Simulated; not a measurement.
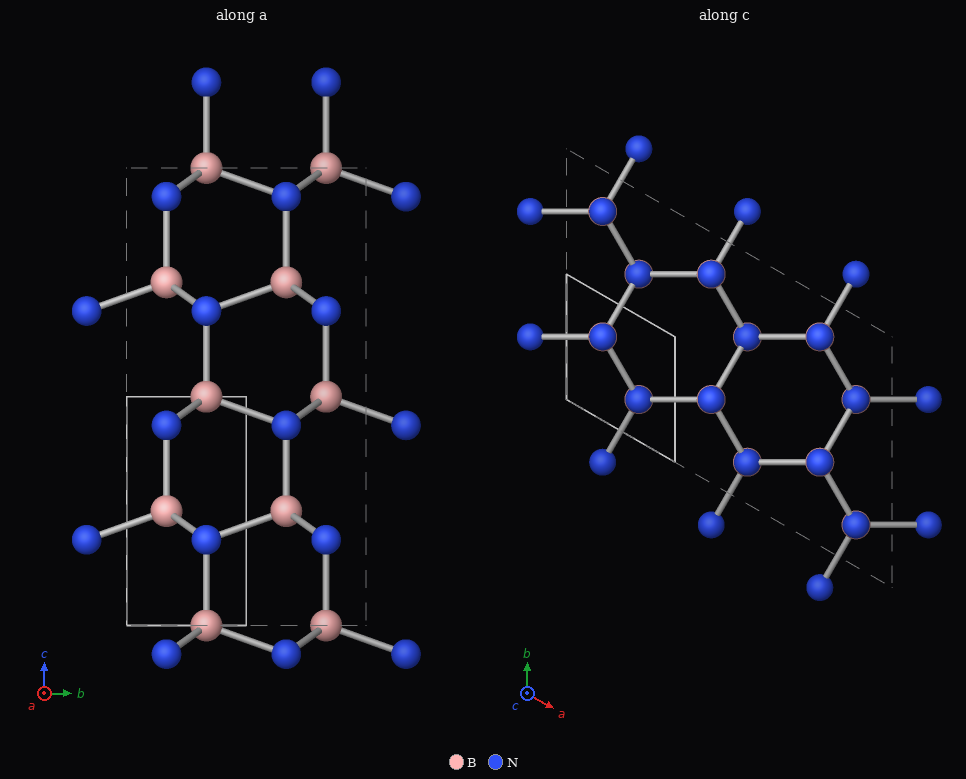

The crystal in a ball-and-stick representation, seen along the a axis and along the c axis. One conventional unit cell is drawn solid; the view covers 3×2×2 cells. Some neighbours outside the box are added.

BN, space group P6_3mc (No. 186), a = 2.54 Å, b = 2.54 Å, c = 4.21 Å, α = 90.00°, β = 90.00°, γ = 120.00°.

Method used: DFT, r2SCAN, plane waves, PAW. It ran with a cutoff energy of 500 eV, Brillouin-zone sampling on a 9×9×6 mesh, no spin polarisation.

How large a gap does the method give, if there is one?

An insulator at this level, with a gap of 5.75 eV, indirect; the smallest direct gap is 9.00 eV.

What is the optical dielectric constant?

ε∞ averages 4.5.

The structure comes from a structure type filled with these elements by a generator (whether the compound takes this form wasn't checked). Earlier steps of the study may have refined or changed the cell and positions. An electronic-structure calculation with the program was run on it.

Time and hardware: the run behind this (4 atoms in its input) took 24 s of wall time on 4 threads of AMD EPYC 7R43 (Zen 3), with a peak memory of 0.69 GiB. The host was shared with other jobs. The program was a development build.
